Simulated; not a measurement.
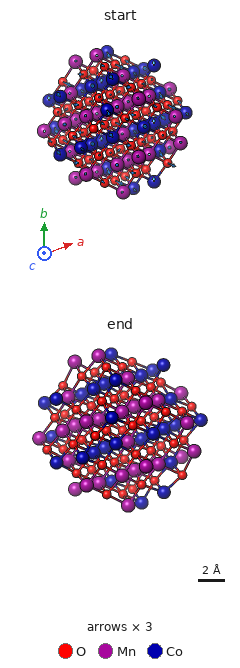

The structure of a crystal of MnCoO2 (a generated structure, set up in P1) (coarse preliminary run) before (top) and after (bottom) a relaxation, at one scale. The blue arrows give the displacements (the part carried along by the change of the cell is left out), magnified 3 times.

A ball-and-stick model of the atoms within 5.8 Å of the atom that moves most (axes of the cell of the calculation), seen along the c axis.

Case: elements placed on the rock salt lattice at random.

Method: DFT PBE, scalar-relativistic, plane waves, PAW.

The input:
```yaml
crystal:
  lattice:
    - [1.89605, 1.89605, 3.7921]
    - [-1.89605, -1.89605, 3.7921]
    - [5.68815, -3.7921, 1.89605]
  atoms:
    - { symbol: O, position: [0.9560395148, 0.7470600804, 0.6027368819] }
    - { symbol: O, position: [0.8426901269, 0.2545197293, 0.7999187642] }
    - { symbol: O, position: [0.3412428073, 0.7532157267, 0.8017382313] }
    - { symbol: O, position: [0.753234991, 0.7537179089, 0.9985639672] }
    - { symbol: O, position: [0.1550147196, 0.7496253914, 0.1979862041] }
    - { symbol: O, position: [0.0536103388, 0.2448355096, 0.3993069672] }
    - { symbol: O, position: [0.5556466998, 0.7493303244, 0.4033522793] }
    - { symbol: O, position: [0.4539453024, 0.2579122173, 0.5970276385] }
    - { symbol: O, position: [0.2403530208, 0.2548882208, 0.0028243164] }
    - { symbol: O, position: [0.6528079997, 0.2395466464, 0.1992961409] }
    - { symbol: Mn, position: [0.1042826664, 0.5086423378, 0.793748239], spin: -4.0 }
    - { symbol: Mn, position: [0.2984538182, 0.5004076607, 0.4017255474], spin: 4.0 }
    - { symbol: Mn, position: [0.8066047356, 0.9945573726, 0.3975361834], spin: 4.0 }
    - { symbol: Mn, position: [0.6934962178, 0.5023601077, 0.6016762468], spin: -4.0 }
    - { symbol: Mn, position: [0.8990085571, 0.5083567683, 0.2043565014], spin: -4.0 }
    - { symbol: Co, position: [0.1986048078, 0.9960290623, 0.6042894422], spin: 3.0 }
    - { symbol: Co, position: [0.6057125667, 0.9990673875, 0.7949937502], spin: 3.0 }
    - { symbol: Co, position: [0.9997376798, 0.0024266262, 0.9997208224], spin: 3.0 }
    - { symbol: Co, position: [0.3956257001, 0.9955893803, 0.1984351465], spin: 3.0 }
    - { symbol: Co, position: [0.4995785529, 0.4999906008, 0.0003587399], spin: 3.0 }
  symmetry: { detect: false }
basis:
  ecutwfc: 420
kpoints:
  mp_grid: { grid: [3, 3, 2], shift: [0.0, 0.0, 0.5] }
hamiltonian:
  xc: pbe
scf:
  occupations: { method: gaussian, width: 0.1 }
  lower_state_search: "off"
output:
  forces: true
  stress: true
  eigenvalues: true
  populations: true
magnetization:
  spin_polarized: true
relax:
  adjacent_minimum: "off"
  f_tol: 0.04
  max_steps: 50
  cell: { stress_tol: 0.3 }
```

Launched with:
```bash
dft run input.yaml --threads 4 --pin off --max-ram 9216MiB --backend cpu --events-out ev --progress --plain --runs-dir out
```

**Describe what moved and what it gained.**

The run was cut off at its time limit before the relaxation converged, so the last structure is only a point on the way. The largest move relative to the cell is that of O10, 0.26 Å roughly along [3 −2 0]. Largest moves by element: O 0.26 Å, Co 0.22 Å, Mn 0.14 Å. The drawn cell changes as follows: a 4.644 → 5.232 Å (+12.7 %), b 4.644 → 5.086 Å (+9.5 %), c 7.094 → 7.821 Å (+10.2 %), α 83.7° → 83.5°, γ 70.5° → 71.4°; the volume changes by +36.7 %. Near-neighbour distances that change, for instance: Mn14–Mn15 2.664 → 3.152 Å, Mn12–Mn14 2.664 → 3.115 Å, Mn13–Co19 2.638 → 3.073 Å, O3–Co20 1.910 → 2.344 Å. Bond angles that change, for instance: Mn15–O10–Co19 177.2° → 159.7°, O6–Co19–O10 89.8° → 105.7°, O5–Co19–O10 178.5° → 163.1°. The space group stays P1 (No. 1). The energy falls by 824 meV per atom in 13 accepted moves (16 points after the start). Largest force component: 1.6 eV/Å at the start, 0.038 eV/Å at the end. Pressure: 115.29 GPa at the start and −0.08 GPa at the end. The line search rejected the trial steps at points 9, 13, 15 of the run. The program noted that the starting moments weren't kept. Cost: 12 min on 4 threads of Intel(R) Xeon(R) Platinum 8259CL CPU @ 2.50GHz (Skylake/Cascade Lake), on a shared host, peak memory 1.8 GiB.
